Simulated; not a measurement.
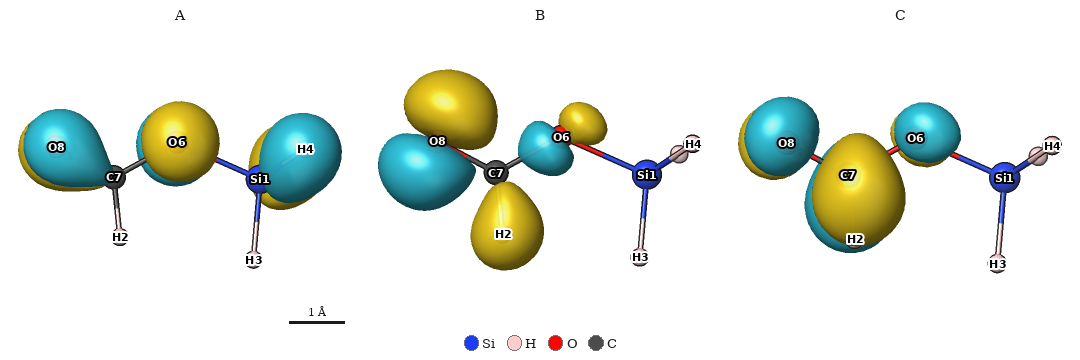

CH4O2Si. Three frontier orbitals at ±0.15 Å⁻³ᐟ² (yellow and cyan are the two phases), in no order.

The product side of a reaction path; geometry: PBE0-D4/def2-TZVP.

Level of theory: RKS PBE0-D4/def2-TZVPP.

```xyz
8

Si   -0.8814   -0.6669   -0.3668
H     1.4831    0.8431   -0.4405
H    -0.1743   -0.5549   -1.6688
H    -2.2362   -0.0798   -0.4548
H    -0.9451   -2.0774    0.0740
O    -0.0235    0.1915    0.7817
C     1.1135    0.8789    0.6008
O     1.6639    1.4654    1.4745
```

> Which picture is the HOMO−1, the HOMO and the LUMO?

A is the HOMO−1 (−9.35 eV). Its weight (Hirshfeld) is mainly on O6 (about 30 %), O8 (about 25 %), Si1 (about 15 %), H4 (about 10 %), H5 (about 10 %) and C7 (about 5 %). B is the HOMO (−8.46 eV). Its weight (Hirshfeld) is mainly on O8 (about 70 %), C7 (about 15 %), H2 (about 10 %) and O6 (about 10 %); largely a lone pair of O8. C is the LUMO (−0.23 eV). By Hirshfeld shares it lies mainly on C7 (about 45 %), O8 (about 30 %), O6 (about 10 %) and H2 (about 10 %); π-antibonding (π*) across C7–O8.

> What is the HOMO–LUMO gap?

8.23 eV between the orbital energies.

Time and hardware: the PBE0-D4/def2-TZVPP run behind this (8 atoms in its input) took 2.5 s of wall time on 2 threads of Arm Neoverse V1. The command was `dft run in.yaml --threads 2 --pin off --events-out ev --progress --plain --max-ram 4352MiB`. The host was shared, and the program was a development build.
